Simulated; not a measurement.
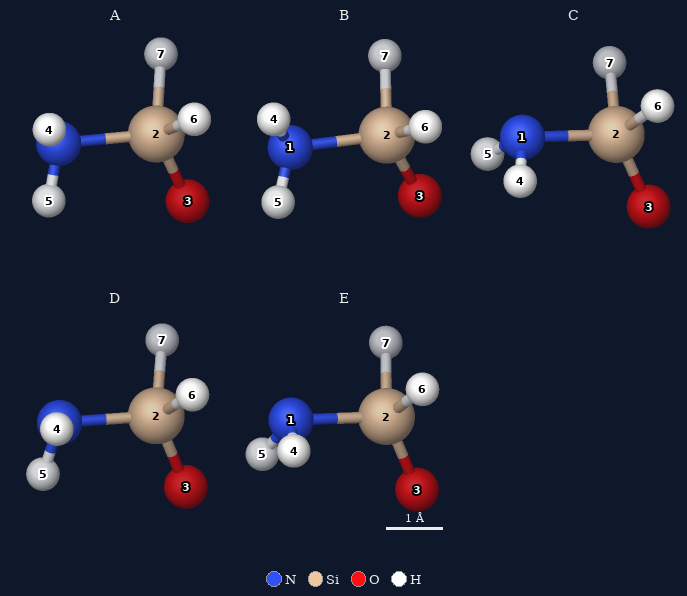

5 geometries from one relaxation of SiNH$_{4}$O (charge −1), in shuffled order. The picture is a ball-and-stick view, seen at a tilt.

The run prepares the start of a later molecular dynamics calculation, from a guessed geometry.

Method: RKS LDA/def2-SVP. Set-up: no spin polarisation; force threshold 0.02 eV/Å; at most 40 steps.

> Put them in the order of the run, from the start to the converged end.

B, A, D, E, C. They are steps 0, 9, 13, 15, 22, at +19.7 kJ/mol, +9.29 kJ/mol, +6.42 kJ/mol, +1.99 kJ/mol relative to the last. H4 moves most after the best rigid fit: 1.16 Å. By element the largest moves are H 1.16 Å, N 0.39 Å, O 0.35 Å, Si 0.07 Å. Some distances before and after: Si2–H7 1.504 → 1.554 Å, Si2–O3 1.534 → 1.576 Å, Si2–H6 1.525 → 1.554 Å, N1–H4 1.012 → 1.034 Å. Among the angles between lasting bonds that change: Si2–N1–H4 113.5° → 107.3°, N1–Si2–H6 104.8° → 98.7°, N1–Si2–O3 114.4° → 118.7°. Among other motions, groups turn about N1–Si2 by about 100°. After 20 accepted moves (22 points after the start) the energy has fallen by 19.7 kJ/mol. The largest force component goes from 1.5 to 0.0094 eV/Å. The line search rejected the trial steps at points 10, 16 of the run, counted from 0. Cost: 22 s on 1 thread of Arm Neoverse V1 (shared host), peak memory 0.11 GiB.

Limits of the set-up: the basis has no diffuse functions, which an anion needs.
